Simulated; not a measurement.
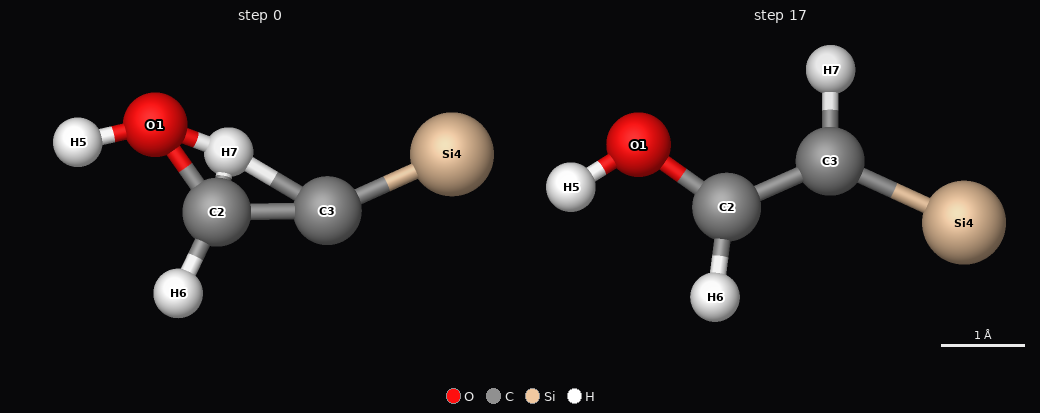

The structure of C₂H₃OSi (charge +1) before (left) and after (right) a relaxation, at one scale.

Style: ball-and-stick. Shown face on.



These are results of RKS PBE-D4/def2-SVP, not measurements.

The input:
```yaml
crystal:
  periodic: [false, false, false]
  atoms:
    - {symbol: O, position_ang: [-0.853591, 1.422928, 0.511937]}
    - {symbol: C, position_ang: [0.040206, 0.491146, 0.631937]}
    - {symbol: C, position_ang: [0.233192, -0.495206, -0.264792]}
    - {symbol: Si, position_ang: [-0.034355, -1.374214, -1.661706]}
    - {symbol: H, position_ang: [-0.842548, 2.043672, 1.256371]}
    - {symbol: H, position_ang: [0.689756, 0.490106, 1.513636]}
    - {symbol: H, position_ang: [-0.547918, 0.573854, 0.156217]}
basis:
  gaussian: {orbitals: def2-SVP}
total_charge: 1
hamiltonian: {xc: pbe, dispersion: d4}
relax: {f_tol: 0.03, max_steps: 250}
```

Command:
```bash
dft run in.yaml --threads 2 --pin off --events-out ev --progress --plain --max-ram 4352MiB
```

Describe what moved and what it gained.

Answer. After 15 accepted moves (17 points after the start) the energy has fallen by 1205.4 kJ/mol. The largest force component goes from 34 to 0.0059 eV/Å. The line search rejected the trial steps at points 6, 15 of the run, counted from 0. H7 moves most after the best rigid fit: 1.42 Å. Largest moves by element: H 1.42 Å, Si 0.83 Å, C 0.64 Å, O 0.51 Å. Near-neighbour distances that change, for instance: O1–H7 0.970 → 2.530 Å, C2–H7 0.761 → 2.119 Å, C3–H7 1.389 → 1.116 Å, C3–Si4 1.672 → 1.788 Å. Bonds break: C2–H7 (0.76 → 2.12 Å), O1–H7 (0.97 → 2.53 Å). Bond angles that change, for instance: C2–C3–H7 32.2° → 114.9°, C2–C3–Si4 156.7° → 131.5°, Si4–C3–H7 124.6° → 113.6°. Cost: 21 s on 2 threads of Arm Neoverse V1, with other jobs on the host.
